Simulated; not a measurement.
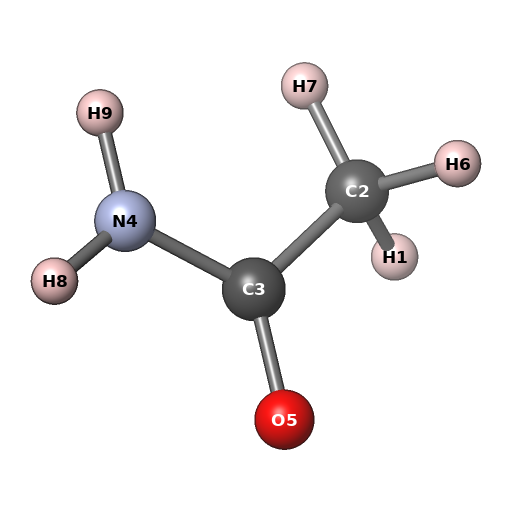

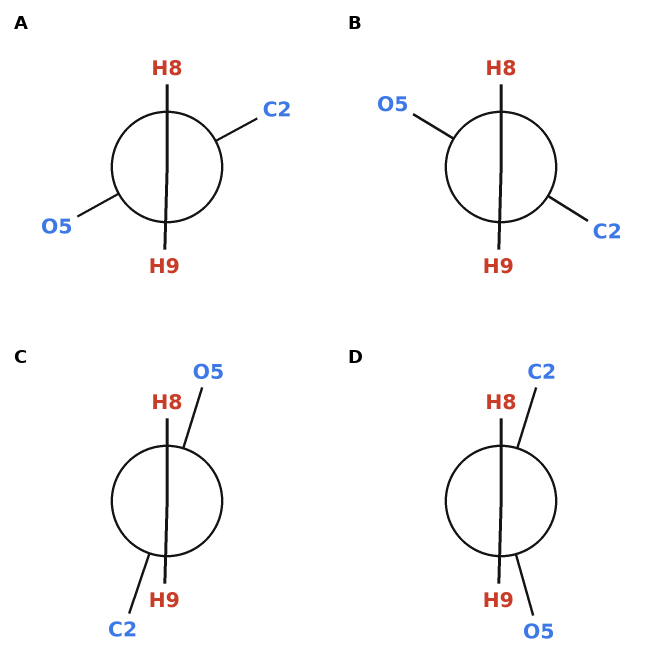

Distant atoms are faded towards the background colour. Bonds that would overlap in a projection are set slightly apart. Computed geometry: PBE0-D4/def2-TZVP optimisation.

Question: Which Newman projection shows the view along N4–C3, with N4 in front?

Answer: C. The torsion angle H8–N4–C3–O5 is 1°, synperiplanar (eclipsed).

The PBE0-D4/def2-TZVP relaxation behind this (9 atoms in its input) took 9.5 s of wall time on 4 threads (processor not recorded). The program was a development build.
